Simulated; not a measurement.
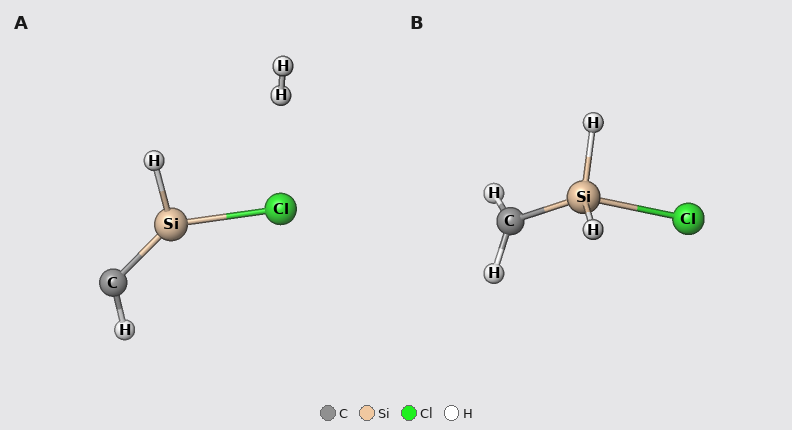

2 stationary structures of one formula. State: charge −1, singlet. Geometries: PBE0-D4/def2-TZVPD. Electronic energies: RHF-CCSD(T) (frozen core)/def2-TZVPPD, without zero-point energy. No frequency run is at hand to confirm each as a minimum. Each is one conformer, not always the lowest.

Question: Which structure is the most stable?

Answer: B is lowest (Cs); A lies 60.2 kcal/mol above it (C1).

Give E(B) − E(A) in kcal/mol at these levels too: PBE-D4/def2-TZVPPD; B3LYP-D4/def2-TZVPPD; r2SCAN-D4/def2-TZVPPD; PBE0-D4/def2-TZVPPD; ωB97M-V/def2-TZVPPD; PBE0-D4/def2-TZVPD; RHF-CCSD(T) (frozen core)/def2-TZVPPD.

| level | E(B) − E(A) (kcal/mol) |
| --- | --- |
| PBE-D4/def2-TZVPPD | −58.9 |
| B3LYP-D4/def2-TZVPPD | −62.1 |
| r2SCAN-D4/def2-TZVPPD | −62.0 |
| PBE0-D4/def2-TZVPPD | −65.4 |
| ωB97M-V/def2-TZVPPD | −65.6 |
| PBE0-D4/def2-TZVPD | −65.3 |
| RHF-CCSD(T) (frozen core)/def2-TZVPPD | −60.2 |

Run times: 14 timed runs behind this (inputs of 7 atoms) took 2.2 s to 3 min of wall time each (median 4.4 s), on 2 threads of Arm Neoverse V1. The hosts were shared, so the times are rough. The program was a development build.
